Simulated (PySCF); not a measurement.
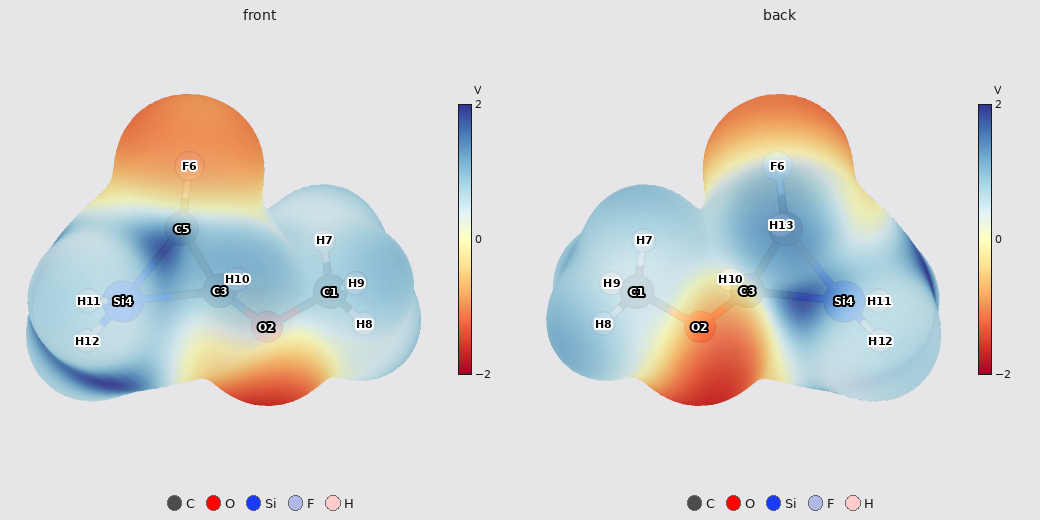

Figure 1: C₃H₇FOSi. The molecular electrostatic potential painted on the density surface at 0.004 e/bohr³, seen from the front and from behind; the colour scale runs from red (negative) to blue (positive).

Geometry: PBE0-D3(BJ)/def2-SVP.

These are results of PBE0/pcSseg-1, SCF density, gas phase, non-relativistic in PySCF 2.14.0, not measurements.

```xyz
13

C     1.9481    0.2423   -0.6471
O     1.1807   -0.0269    0.4950
C    -0.1387    0.3544    0.3572
Si   -1.6019   -0.3118    1.3291
C    -1.0970   -0.4727   -0.4773
F    -1.6978    0.1076   -1.5523
H     1.5613   -0.2839   -1.5401
H     2.9723   -0.1022   -0.4502
H     1.9736    1.3254   -0.8741
H    -0.2945    1.4331    0.1551
H    -2.5949    0.6999    1.7659
H    -1.5058   -1.5338    2.1647
H    -0.6975   -1.4707   -0.7170
```

> Which sites attract a positive test charge, and which a negative one?

A positive charge is drawn to the negative regions and a negative charge to the positive ones. The most negative region (about −1.6 V) lies over O2, the most positive (about +1.9 V) over Si4. O2 is a likely acceptor of a hydrogen bond.

The PBE0/pcSseg-1 NMR shielding run behind this (13 atoms in its input) took 33 s of wall time on one thread of Arm Neoverse N1, with a peak memory of 0.75 GiB. The host was shared, so the time is rough.
